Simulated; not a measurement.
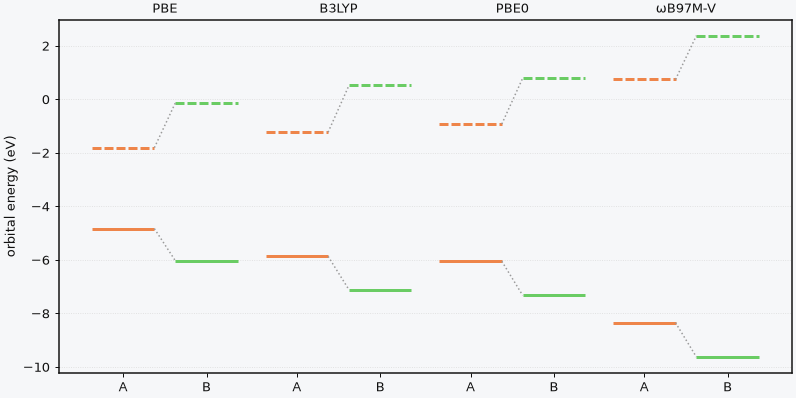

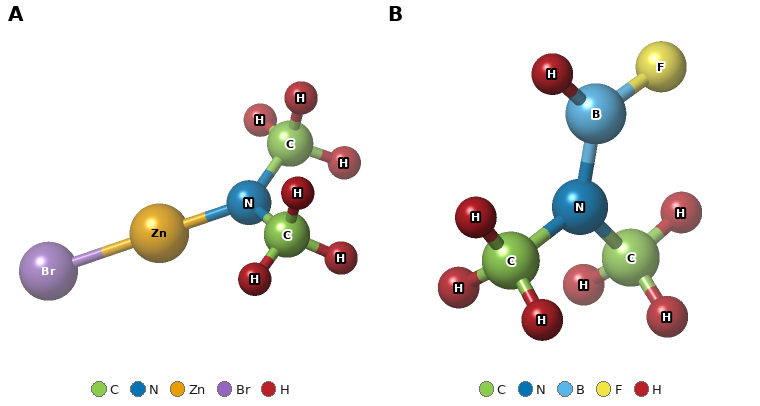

One change: A, C₂H₆BrNZn (SMILES C[N](C)[Zn][Br]), becomes B, C₂H₇BFN (SMILES CN(C)BF). ZnBr (bound through Zn) on N is replaced by BHF (bound through B). HOMO (solid) and LUMO (dashed) computed in def2-TZVPP at PBE0-D4/def2-TZVP geometries, both minima by their frequencies, gas phase. Empty levels above zero depend strongly on the basis.

**What does the change do to HOMO and LUMO?**

PBE: the HOMO falls by 1.19 eV, the LUMO rises by 1.66 eV, and the separation goes from 3.02 to 5.88 eV. B3LYP: the HOMO falls by 1.25 eV, the LUMO rises by 1.75 eV, and the separation goes from 4.64 to 7.63 eV. PBE0: the HOMO falls by 1.27 eV, the LUMO rises by 1.71 eV, and the separation goes from 5.13 to 8.11 eV. ωB97M-V: the HOMO falls by 1.28 eV, the LUMO rises by 1.63 eV, and the separation goes from 9.09 to 12.00 eV.

**Do the functionals agree on the effect?**

They agree on the direction for both levels; the HOMO shift lies between −1.28 and −1.19 eV and the LUMO shift between 1.63 and 1.75 eV, while the separations themselves differ by up to 6.1 eV between functionals.

Note: one conformer of each flexible molecule.
